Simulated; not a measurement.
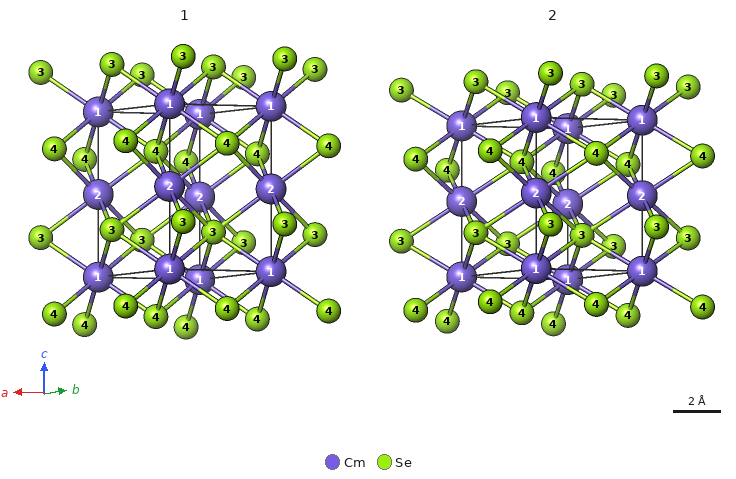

Two geometries of a crystal of CmSe (built on the NiAs type) (coarse preliminary run), drawn at one scale. One is the start of a relaxation, the other its converged end. Style: ball-and-stick. Shown: the cell of the calculation, from a free direction.

Theory: DFT PBEsol, scalar-relativistic, plane waves, PAW. Set-up: plane-wave cutoff 420 eV; k-point mesh 6 × 6 × 4; occupations gaussian; smearing width 0.05 eV; collinear spin; cell relaxed at fixed volume; force threshold 0.04 eV/Å; at most 40 steps.

Which of the two is the end point?

Answer. Structure 1 is the relaxed one. The energy falls by 57.4 meV per atom in 3 accepted moves (4 points after the start). All forces vanish by symmetry, so only the cell relaxes. The pressure goes from −7.76 to −9.12 GPa. At 1 point the geometry stayed and the basis and grid were re-selected for the new cell (energy shift of 0.4 meV per atom at most each time). No atom moves by more than 0.005 Å relative to the cell. The drawn cell changes at constant volume: a = b 4.669 → 4.465 Å (−4.4 %), c 6.508 → 7.117 Å (+9.4 %). Some distances before and after: Cm1–Cm2 3.254 → 3.559 Å, Cm1–Se3 3.149 → 3.132 Å. Bond angles that change, for instance: Cm1–Se3–Cm2 62.2° → 69.2°, Se3–Cm1–Se4 84.3° → 89.1°, Cm1–Se3–Cm1 95.7° → 90.9°. The space group stays P6_3/mmc (No. 194). The run may lie on a higher electronic state than the lowest, so the end point isn't shown to be the ground-state structure. The run took of the order of 70 core-seconds on a shared host.
